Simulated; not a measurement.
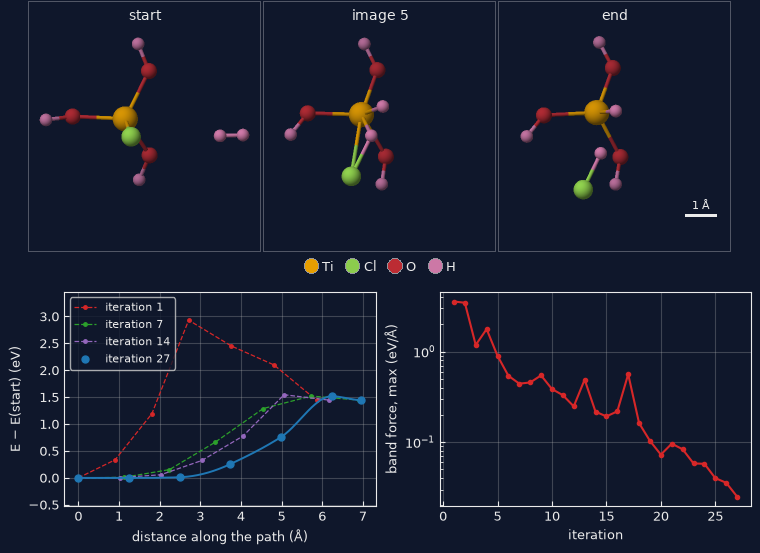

A search for the minimum-energy path of TiH₅O₃Cl, made up at the start of TiH3O3Cl and H2 by the nudged elastic band. Images are numbered from 0 (start) to 6 (end). The plot follows the band through its iterations. Style: ball-and-stick. Shown at a tilt.

Computed with an electronic-structure code, RKS B3LYP-D4/def2-SVP. Run with 5 movable images; climbing image; force threshold 0.03 eV/Å; iteration limit 60; starting path through a guess of the saddle point.

> Did the band converge, and can the barrier be trusted?

The result is final at these settings. The band converged in 27 iterations. The largest component of the band force went from 3.6 to 0.025 eV/Å. The climbing image converged on the top of the path. Its vibrational analysis gives one imaginary mode (262i cm⁻¹), as a transition state must have. The first iteration put the highest image at 2.93 eV. The highest point, image 5, lies 1.52 eV above the start and 0.07 eV above the end; the end is at +1.44 eV relative to the start.

Limits of the set-up: the start holds two separate molecules, 2.9 Å apart at their closest, whose relative position is a soft coordinate.

Wall-clock times: B3LYP-D4/def2-SVP vibrational analysis, 98 s; B3LYP-D4/def2-SVP path search (10 atoms), 5.7 min. They ran on 4 threads of Arm Neoverse V1. This isn't a like-for-like benchmark. The hosts were shared, and the program was a development build.
